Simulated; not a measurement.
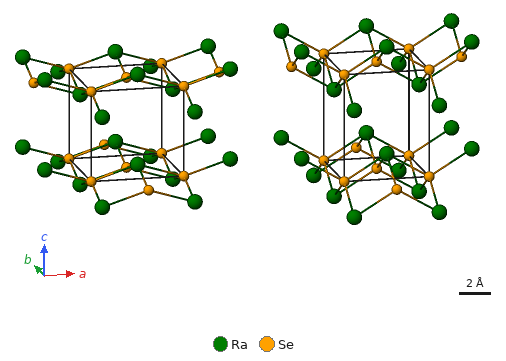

Two geometries of solid RaSe (built on the PbO type) (coarse preliminary run), drawn at one scale. One is the start of a relaxation, the other its converged end. A ball-and-stick model of the cell of the calculation, seen slightly off an axis.

The calculation used DFT PBE, scalar-relativistic, plane waves, PAW. Set-up: plane-wave cutoff 600 eV; k-point mesh 4 × 4 × 4; occupations gaussian; smearing width 0.05 eV; no spin polarisation; cell relaxed at fixed volume; force threshold 0.04 eV/Å; at most 40 steps.

### Which geometry has the lower energy?

The left one is the relaxed one. After 5 accepted moves (6 points after the start) the energy has fallen by 1.006 eV per cell of the calculation. The largest force component goes from 1.5 to 0.032 eV/Å. Pressure: −2.00 GPa at the start and −0.67 GPa at the end. The SCF was repeated once at an unchanged geometry on a basis and grid sized afresh for the cell, which shifted the energy by 0.1 meV per cell of the calculation at most. The largest moves relative to the cell, 0.47 Å, are those of Ra atoms. Se stays in place. The drawn cell changes at constant volume: a = b 5.768 → 6.285 Å (+9.0 %), c 7.268 → 6.120 Å (−15.8 %). Near-neighbour distances that change, for instance: Ra–Se 3.358 → 3.291 Å. Bond angles that change, for instance: Se–Ra–Se 118.3° → 145.4°, Ra–Se–Ra 118.3° → 145.4°, Se–Ra–Se 74.8° → 84.9°. The space group stays P4/nmm (No. 129). The run took about 5 core-minutes on a shared host.
